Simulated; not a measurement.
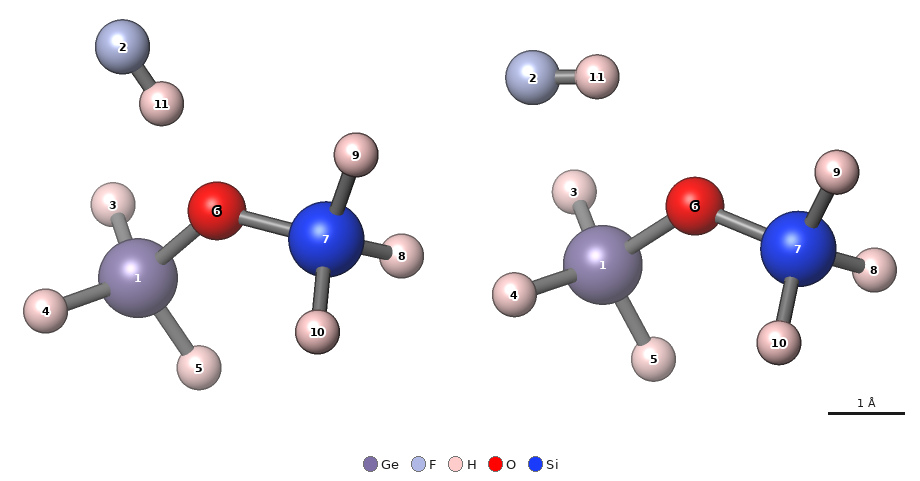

Two geometries of GeSiH₇OF, drawn at one scale. One is the start of a relaxation, the other its converged end. Style: ball-and-stick. Shown at a tilt.

Computed with RKS BHLYP-D4/def2-mTZVP. (no spin polarisation; force threshold 0.03 eV/Å; at most 50 steps)

> Which geometry has the lower energy?

The left one is the relaxed one. The run was meant to prepare an end point of a later path (reaction) calculation, from a guessed geometry; whether the relaxed structure still is that end point isn't judged here. Over 9 accepted moves (11 points after the start) the energy falls by 0.185 eV. The largest force component goes from 0.32 to 0.011 eV/Å. The line search rejected the trial steps at points 1, 9 of the run, counted from 0. The atom that moves furthest after the best rigid fit is F2 (0.94 Å). By element the largest moves are F 0.94 Å, H 0.49 Å, O 0.25 Å, Ge 0.22 Å, Si 0.20 Å. Near-neighbour distances that change, for instance: Ge1–O6 1.780 → 1.796 Å, F2–H11 0.922 → 0.936 Å, O6–Si7 1.635 → 1.649 Å, Ge1–H5 1.535 → 1.528 Å. The run took 27 s on 4 threads of Arm Neoverse V2 (shared host), peak memory 0.31 GiB.

Limits of the set-up: the start holds two separate molecules, 2.2 Å apart at their closest, whose relative position is a soft coordinate.
